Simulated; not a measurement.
# Photoemission of C(111) with F on 25 % of the top atoms and H on the rest, part 3 of 3

What would XPS and angle-resolved spectra of C(111) with F on 25 % of the top atoms and H on the rest look like?

DFT, PBE, plane-wave PAW, default files, scalar-relativistic.

So far. Step 2 (Bands by layer): The largest force component on a free atom is 0.001 eV/Å, so the atoms are at rest for these settings too.

**3. Core levels by total-energy differences**

XPS shifts tell sites apart. Each chosen atom gets a core hole in a self-consistent pass of its own.

Input file input.yaml:

```yaml
crystal:
  lattice:
    - [5.044499777, 0.0, 0.0]
    - [2.5222498885, 4.3686649563, 0.0]
    - [0.0, 0.0, 21.0236689229]
  atoms:
    - { symbol: F_h, position: [0.0, 0.0, 0.6725547364] }
    - { symbol: H, position: [0.4996798951, 0.0006402098, 0.6581028736] }
    - { symbol: H, position: [0.0006402098, 0.4996798951, 0.6581028736] }
    - { symbol: H, position: [0.4996798951, 0.4996798951, 0.6581028736] }
    - { symbol: C_h, position: [0.0, 0.0, 0.6046737971] }
    - { symbol: C, position: [0.4995483413, 0.0009033174, 0.6057007744] }
    - { symbol: C, position: [0.0009033174, 0.4995483413, 0.6057007744] }
    - { symbol: C_h, position: [0.4995483413, 0.4995483413, 0.6057007744] }
    - { symbol: C_h, position: [0.8328056718, 0.3343886563, 0.5821979469] }
    - { symbol: C, position: [0.3333333333, 0.3333333333, 0.5820732287] }
    - { symbol: C, position: [0.8328056718, 0.8328056718, 0.5821979469] }
    - { symbol: C, position: [0.3343886563, 0.8328056718, 0.5821979469] }
    - { symbol: C, position: [0.8335448573, 0.3329102855, 0.5082586977] }
    - { symbol: C, position: [0.3333333333, 0.3333333333, 0.5083104007] }
    - { symbol: C, position: [0.8335448573, 0.8335448573, 0.5082586977] }
    - { symbol: C, position: [0.3329102855, 0.8335448573, 0.5082586977] }
    - { symbol: C_h, position: [0.1667264958, 0.1667264958, 0.483760461] }
    - { symbol: C, position: [0.6665470084, 0.1667264958, 0.483760461] }
    - { symbol: C, position: [0.1667264958, 0.6665470084, 0.483760461] }
    - { symbol: C, position: [0.6666666667, 0.6666666667, 0.4838888493] }
    - { symbol: C, position: [0.1666666667, 0.1666666667, 0.410244859] }
    - { symbol: C, position: [0.6666666667, 0.1666666667, 0.410244859] }
    - { symbol: C, position: [0.1666666667, 0.6666666667, 0.410244859] }
    - { symbol: C, position: [0.6666666667, 0.6666666667, 0.410244859] }
    - { symbol: C, position: [0.0, 0.0, 0.385755694] }
    - { symbol: C, position: [0.5, 0.0, 0.385755694] }
    - { symbol: C, position: [0.0, 0.5, 0.385755694] }
    - { symbol: C, position: [0.5, 0.5, 0.385755694] }
    - { symbol: H, position: [0.0, 0.0, 0.332958059] }
    - { symbol: H, position: [0.5, 0.0, 0.332958059] }
    - { symbol: H, position: [0.0, 0.5, 0.332958059] }
    - { symbol: H, position: [0.5, 0.5, 0.332958059] }
kpoints:
  mp_grid: { grid: [6, 6, 1] }
scf:
  occupations: { method: fermi_dirac, width: 0.02 }
  n_extra_bands: 23
hamiltonian:
  xc: pbe
  pseudopotentials: { kind: paw }
output:
  forces: true
  write_potential: true
  volumetric_format: []
  core_levels:
    shells: { F_h: "1s", C_h: "1s" }
    counted_from: conduction_bottom
    add_spin: false
efield:
  axis: 3
  dipole_correction: true
```

Run with:

```bash
$ dft run input.yaml --threads 4 --pin off --max-ram 8192MiB --backend cpu --events-out ev --progress --plain --runs-dir out
```

Numbers of over 12 decimals in the logs are rounded to 6 here.

The program printed:

```text
[...]
Crystal: 32 atoms, lattice volume = 463.314 Å³
Basis set: ecut = 420 eV, 9137 PW (Γ), exchange–correlation on 72×72×288 points (8 copies of the dense FFT grid, shifted against one another)
Bands: 78, of which v1, the nominal top of the filled ones, is band 55 counted from 1 (54 counted from 0)
Symmetry: 1 space group operations
[...]
k-points: 20 of 36 (time reversal used)
[...]
SCF iter   1: F=—  HF=-6940.661003 eV  |F-HF|=—  |Δ(HF+E_count)|=         —  Δρ=2.96e-3  dr2=1.64e-1  ethr=1.77e-3  p=-0.060 e·Å  D=-2.35e-2 V/Å  ΔV_dip=0.49 eV  dr2_dipole=2.70e-2  V_vac-E_F(+/−)=3.42/2.93 eV  ⟨swp⟩=15.8  Hψ=12460  notcnv=0  defer=137
[...]
SCF iter   8: F=-6940.633757 eV  HF=-6940.633757 eV  |F-HF|=1.52e-8  |Δ(HF+E_count)|=   1.76e-8  Δρ=3.32e-6  dr2=3.10e-8  ethr=9.09e-11  p=-0.163 e·Å  D=-6.36e-2 V/Å  ΔV_dip=1.34 eV  dr2_dipole=6.38e-10  V_vac-E_F(+/−)=3.58/2.24 eV  ⟨swp⟩=30.2  Hψ=18198  notcnv=0
SCF 1 converged in 8 iterations: F = -6940.633757 eV  dr2 = 3.10e-8
[...]
── core hole 1/5: 1s of F_h 0 ──
── 1s of F_h 0: 686.833 eV over the cell without the hole, in 19 iterations ──
── core hole 2/5: 1s of C_h 4 ──
── 1s of C_h 4: 288.022 eV over the cell without the hole, in 25 iterations ──
── core hole 3/5: 1s of C_h 7 ──
── 1s of C_h 7: 287.062 eV over the cell without the hole, in 19 iterations ──
── core hole 4/5: 1s of C_h 8 ──
── 1s of C_h 8: 287.443 eV over the cell without the hole, in 18 iterations ──
── core hole 5/5: 1s of C_h 16 ──
── 1s of C_h 16: 287.370 eV over the cell without the hole, in 16 iterations ──
SCF converged after 8 iterations
Free energy (F): -6940.633757 eV
[...]
Internal energy: -6940.633757 eV  (E = F + TS)
E sigma→0 (E₀):  -6940.633757 eV
Fermi energy:    2.579331 eV
Dipole field:    D = -0.063587 V/Å  (p = -0.162811 e·Å, saw-weighted, corrected)
Work function:   Φ+ = 3.5759 eV   Φ− = 2.2389 eV
[...]
--- Forces (eV/Å), atoms counted from 1 ---
  atom   1  F_h     0.00000010    -0.00000015     0.00041137
  atom   2  H      -0.00000007     0.00039754    -0.00017193
  atom   3  H       0.00034423    -0.00019879    -0.00017166
  atom   4  H      -0.00034423    -0.00019870    -0.00017198
  atom   5  C_h     0.00000027     0.00000001    -0.00094944
  atom   6  C      -0.00000040     0.00000583    -0.00028745
  atom   7  C       0.00000471    -0.00000274    -0.00028739
  atom   8  C_h    -0.00000475    -0.00000225    -0.00028775
  atom   9  C_h    -0.00000003     0.00005392     0.00027905
  atom  10  C       0.00000007    -0.00000027    -0.00027678
  atom  11  C      -0.00004659    -0.00002689     0.00027886
  atom  12  C       0.00004656    -0.00002701     0.00027900
  atom  13  C      -0.00000017    -0.00084039    -0.00033640
  atom  14  C       0.00000021     0.00000014     0.00023485
  atom  15  C       0.00072790     0.00042054    -0.00033680
  atom  16  C      -0.00072800     0.00042033    -0.00033620
  atom  17  C_h     0.00013778     0.00007934    -0.00026026
  atom  18  C      -0.00013789     0.00007935    -0.00026038
  atom  19  C      -0.00000001    -0.00015926    -0.00026011
  atom  20  C       0.00000004    -0.00000014     0.00138798
  atom  21  C      -0.00458685    -0.00264798    -0.89929588
  atom  22  C       0.00458676    -0.00264775    -0.89929576
  atom  23  C       0.00000017     0.00529645    -0.89929578
  atom  24  C      -0.00000016     0.00000003    -0.86013802
  atom  25  C       0.00000014    -0.00000002     0.76951351
  atom  26  C       0.00000000     0.00186213     0.78023490
  atom  27  C       0.00161272    -0.00093156     0.78023491
  atom  28  C      -0.00161264    -0.00093154     0.78023498
  atom  29  H       0.00000000     0.00000003     0.11148376
  atom  30  H       0.00000003    -0.00153705     0.11273756
  atom  31  H      -0.00133114     0.00076848     0.11273736
  atom  32  H       0.00133114     0.00076845     0.11273769
  max |Σ_I F_I| component: 3.66e-4 eV/Å
--- Band table (eV; the first three rows and the last of 20) ---
  k-point 0: bands = [... 51 lower, 0.0873, 0.0873, 1.1255, 1.1255, 4.0193, 5.1525, 5.5896, 6.3414, ... 19 higher]
  k-point 1: bands = [... 51 lower, -0.3621, -0.2186, 0.4163, 0.8683, 4.1859, 5.3279, 5.7802, 6.3592, ... 19 higher]
  k-point 2: bands = [... 51 lower, -1.1828, -0.9414, -0.4551, 0.2186, 4.6698, 5.7567, 6.2322, 6.3672, ... 19 higher]
  k-point 19: bands = [... 51 lower, -0.9200, -0.7898, -0.5510, -0.5307, 5.4212, 5.4234, 6.1732, 6.6157, ... 19 higher]
--- Core levels from the conduction bottom, as differences alone (as output.core_levels.counted_from types it; a hole's nearest image at 5.0 Å) ---
  the holes have no spin, as output.core_levels.add_spin types it
  atom         alike  shell      binding/eV   shift/eV difference/eV images/eV   SCF
  F_h 0            1     1s               –     +0.000       686.833         –    19
  C_h 4            1     1s               –     +0.000       288.022         –    25
  C_h 7            1     1s               –     -0.960       287.062         –    19
  C_h 8            1     1s               –     -0.580       287.443         –    18
  C_h 16           1     1s               –     -0.653       287.370         –    16
  the dataset of F_h with a 1s hole: scattering error 0.016 eV (0.001 eV in the local channel); free atom: scalar-relativistic, large and small components
  the dataset of C_h with a 1s hole: scattering error 0.003 eV (0.001 eV in the local channel); free atom: scalar-relativistic, large and small components
```

The job ended after 3.3 min (4 threads of Intel Xeon at 2.80GHz (Skylake/Cascade Lake), shared host; peak memory 1.4 GiB).

Numbers from this step:

```yaml
symmetry_operations: 1
```

Each level is the free energy with the hole less that without it. The electron stays in the lowest empty state, so these are excitation energies, not binding energies. The hole's nearest image is 5.0 Å away, and the holes carry no spin, so absolute levels are rough.

```csv
atom,region,shell,level (eV),shift (eV),"potential at nucleus, shift (V)",j lines (eV),doubts
F1,adsorbate,1s,686.83,-,+0.00,-,-
C5,layer 1,1s,288.02,+0.65,+1.61,-,-
C8,layer 1,1s,287.06,-0.31,-0.44,-,-
C9,layer 2,1s,287.44,+0.07,-0.02,-,-
C17,middle,1s,287.37,+0.00,+0.00,-,-
```

Shifts count from the last listed atom of each element. With the electron kept in the cell, its attraction to the hole differs by site and enters these shifts. A higher potential at the nucleus binds core electrons more tightly, so that column is a rough initial-state shift.

The intensity has structure finer than the step of the table below, so its rows give means over 0.25 eV, whole bins alone (the curve runs from 286 to 290 eV). Peaks (eV: height): 287.402: 100, 288.015: 51.3.

The C 1s lines of the listed atoms alone (other atoms of the cell aren't counted), as Gaussians 0.3 eV wide, no depth weighting. Table of intensity by C 1s level; means over each step:

```csv
C 1s level (eV),intensity (%)
286.25,0
286.50,0.0201
286.75,4.65
287.00,42.7
287.25,71.2
287.50,71.8
287.75,14.6
288.00,43.6
288.25,13.7
288.50,0.190
288.75,0
```

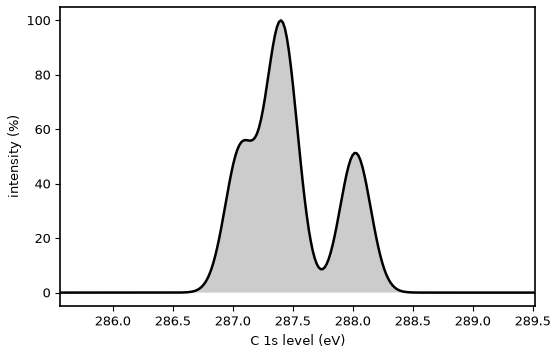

Intensity against C 1s level.

**4. Another try**

In this try the input is made faulty on purpose, to show what that does.

This step: DFT, PBE, plane-wave PAW, default files, scalar-relativistic; changed: hamiltonian.hubbard = {"sites": [{"species": "C", "l": "f", "u_eff": 4.0}]}, scf.max_iter = 80.

Changes to input.yaml since step 3:

```diff
@@ -6,3 +6,3 @@
   atoms:
-    - { symbol: F_h, position: [0.0, 0.0, 0.6725547364] }
+    - { symbol: F, position: [0.0, 0.0, 0.6725547364] }
     - { symbol: H, position: [0.4996798951, 0.0006402098, 0.6581028736] }
@@ -10,7 +10,7 @@
     - { symbol: H, position: [0.4996798951, 0.4996798951, 0.6581028736] }
-    - { symbol: C_h, position: [0.0, 0.0, 0.6046737971] }
+    - { symbol: C, position: [0.0, 0.0, 0.6046737971] }
     - { symbol: C, position: [0.4995483413, 0.0009033174, 0.6057007744] }
     - { symbol: C, position: [0.0009033174, 0.4995483413, 0.6057007744] }
-    - { symbol: C_h, position: [0.4995483413, 0.4995483413, 0.6057007744] }
-    - { symbol: C_h, position: [0.8328056718, 0.3343886563, 0.5821979469] }
+    - { symbol: C, position: [0.4995483413, 0.4995483413, 0.6057007744] }
+    - { symbol: C, position: [0.8328056718, 0.3343886563, 0.5821979469] }
     - { symbol: C, position: [0.3333333333, 0.3333333333, 0.5820732287] }
@@ -22,3 +22,3 @@
     - { symbol: C, position: [0.3329102855, 0.8335448573, 0.5082586977] }
-    - { symbol: C_h, position: [0.1667264958, 0.1667264958, 0.483760461] }
+    - { symbol: C, position: [0.1667264958, 0.1667264958, 0.483760461] }
     - { symbol: C, position: [0.6665470084, 0.1667264958, 0.483760461] }
@@ -43,2 +43,3 @@
   n_extra_bands: 23
+  max_iter: 80
 hamiltonian:
@@ -46,2 +47,3 @@
   pseudopotentials: { kind: paw }
+  hubbard: { sites: [{ species: C, l: f, u_eff: 4.0 }] }
 output:
@@ -50,6 +52,14 @@
   volumetric_format: []
-  core_levels:
-    shells: { F_h: "1s", C_h: "1s" }
-    counted_from: conduction_bottom
-    add_spin: false
+  dos:
+    projected:
+      site_lists:
+        adsorbate: [0, 1, 2, 3]
+        layer_1: [4, 5, 6, 7]
+        layer_2: [8, 9, 10, 11]
+        layer_3: [12, 13, 14, 15]
+        middle: [16, 17, 18, 19]
+        other_layers: [20, 21, 22, 23, 24, 25, 26, 27, 28, 29, 30, 31]
+    de: 0.05
+    e_range: [-30, 12]
+    method: { smearing: { sigma: 0.12, scheme: gaussian } }
 efield:
```

The program printed:

```text
Error: inconsistent input (hamiltonian.hubbard.sites[].l, hamiltonian.hubbard.sites[].shell): the file of C doesn't list 4f, and it can't be added: PBE doesn't bind the shell 4f of the free atom, whose level lies at +1.13 eV. Type an atom or ion with it (hamiltonian.pseudopotentials.projection_atoms), take another file or name another shell
```

It took 0.13 s on 4 threads; peak memory 0.1 GiB.

The program refused the input before any cycle.

The program's message: “Error: inconsistent input (hamiltonian.hubbard.sites[].l, hamiltonian.hubbard.sites[].shell): the file of C doesn't list 4f, and it can't be added: PBE doesn't bind the shell 4f of the free atom, whos …”

The change that led to it: hamiltonian.hubbard.

**5. Summary of results**

- ionisation potential: 5.03 eV (upper face; lower face 3.69 eV)
- electron affinity (Kohn–Sham): 2.14 eV (slab's lowest empty level against the upper vacuum)
- C core shifts among the listed atoms, from the last listed one: -0.31 to +0.65 eV

What this shows: The valence top of C(111) with F on 25 % of the top atoms and H on the rest lies 5.03 eV (upper face; lower face 3.69 eV) below the vacuum and the lowest empty level 2.14 eV below the vacuum of the upper face. That empty level sits on the lower face (86 % of its weight), so it is a surface level and no edge of the bulk's conduction band; it lies 0.80 eV below the vacuum of that face. No level with weight over 0.3 between −3.0 and 3.0 eV at the labelled points has over 60 % of its weight in the top region and under 6 % in the middle, the test used here for a surface state; levels near these limits can still be surface states of a thicker slab. The upper face's value lies 1.34 eV above that of the hydrogen-covered lower face; the difference is the dipole step of the groups. Core shifts: C -0.31 to +0.65 eV. Among the sites run, the most bound C 1s level is that of C5 (layer 1), bonded to 3 C and 1 F; the least bound, 0.96 eV shallower, that of C8 (layer 1), bonded to 3 C and 1 H. That is the order that electronegative neighbours give as a rule, though screening of the hole enters too. These are excitation energies with the electron kept in the cell, so its attraction to the hole, which differs by site, enters the order. At 21.2 eV the valence spectrum has its highest listed peaks within 10.8 eV at 2.8 eV (C 2p), 3.4 eV (C 2p), 4.4 eV (C 2p), 4.8 eV (C 2p) and 5.6 eV (C 2p). At 1486.7 eV the valence spectrum has its highest listed peaks within 26.6 eV at 10.9 eV (C 2s), 14.6 eV (C 2s), 15.5 eV (C 2s), 15.9 eV (C 2s) and 25.1 eV (F 2s). The shell named is the one with most of the intensity, cross sections included, not always the one with most states there. The slab's own atoms span 4.6 Å, so bulk bands appear as a few quantum-well levels, and states of the two faces can mix. The affinity uses the Kohn–Sham gap, which is too small, so the true affinity is lower and the true ionisation potential usually higher.

[Logs are printed without paths, hosts, clocks, repeated set-up lines and the standing remarks that a program may print on its own settings, such as how far it seeks lower states.]

[Hosts, paths, dates, database ids (printed as entryN), source tags and the programs' standing remarks are cut or masked in the printed files.]

[Maps of the electrostatic potential energy from the program leave out the sawtooth potential of an applied field or a dipole correction, so their vacuum need not be flat; work functions include it.]
